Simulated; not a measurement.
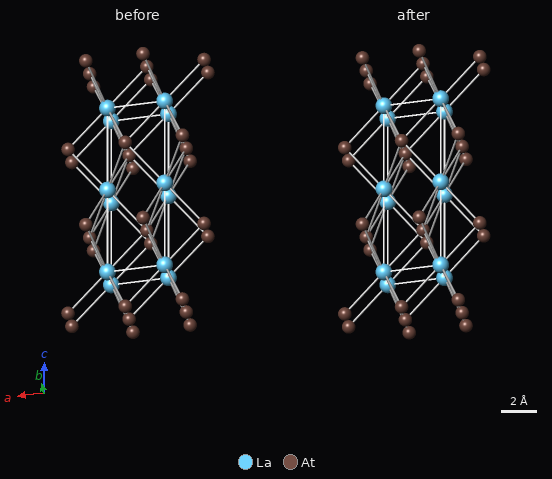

The structure of a crystal of LaAt (built on the LaI-type type) before (left) and after (right) a relaxation, at one scale.

A ball-and-stick model of the cell of the calculation, seen from a free direction.

Level of theory: DFT PBEsol, scalar-relativistic, plane waves, PAW.

Input
```yaml
crystal:
  lattice:
    - [3.9941989339, 0.0, 0.0]
    - [-1.9970994669, 3.4590777446, 0.0]
    - [0.0, 0.0, 9.7505531705]
  atoms:
    - { symbol: La, position: [0.0, 0.0, 0.0] }
    - { symbol: La, position: [0.0, 0.0, 0.5] }
    - { symbol: At, position: [0.3333333333, 0.6666666667, 0.25] }
    - { symbol: At, position: [0.6666666667, 0.3333333333, 0.75] }
basis:
  ecutwfc: 600
  ecutrho_ratio: 5
kpoints:
  mp_grid: { grid: [10, 10, 4] }
hamiltonian:
  xc: pbesol
scf:
  occupations: { method: gaussian, width: 0.05 }
output:
  forces: true
  stress: true
  eigenvalues: true
relax:
  f_tol: 0.01
  max_steps: 40
  cell: { stress_tol: 0.1, fix: [volume] }
```

Command:
```bash
dft run input.yaml --threads 4 --pin off --max-ram 4096MiB --backend cpu --events-out ev --progress --plain --runs-dir out
```

Question: Summarise the run.

Answer: After 2 accepted moves (3 points after the start) the energy has fallen by 5.0 meV per cell of the calculation. All forces vanish by symmetry, so only the cell relaxes. The pressure goes from 0.11 to 0.04 GPa. The SCF was repeated once at an unchanged geometry on a basis and grid sized afresh for the cell, which shifted the energy by 0.1 meV per cell of the calculation at most. The atoms keep their places relative to the cell (all moves are under 0.005 Å). The drawn cell changes at constant volume: a = b 3.994 → 3.965 Å (−0.7 %), c 9.751 → 9.894 Å (+1.5 %). Among the contacts that change: La1–At3 3.356 → 3.370 Å. The space group stays P6_3/mmc (No. 194). The run took of the order of 2.3 core-minutes on a shared host.

Limits of the set-up: the cutoff lies below the recommended one.
